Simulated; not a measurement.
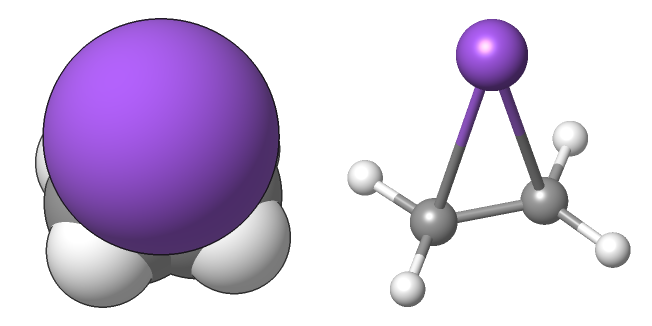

Both panels show the same species. Colours: carbon grey, sodium purple, hydrogen white.

The species has charge +1 and is a spin singlet. Computed geometry: PBE-D4/def2-SVP optimisation. No frequency run is at hand to confirm it as a minimum.

Which formula does it have?

C₂H₄Na⁺, 7 atoms: 2 carbon, 4 hydrogen and 1 sodium.

Count the bonded pairs by element.

4 C–H, 2 C–Na, 1 C–C. Sticks follow a distance rule.

How many sets of symmetry-equivalent atoms are there?

3: 2 C, 1 Na, 4 H.

What is the point group of this geometry?

C2v.

Cost: the calculation behind this (7 atoms in its input) needed 2.8 s (wall time) on 2 threads of AMD EPYC 9R45. The host was shared, and the program was a development build.
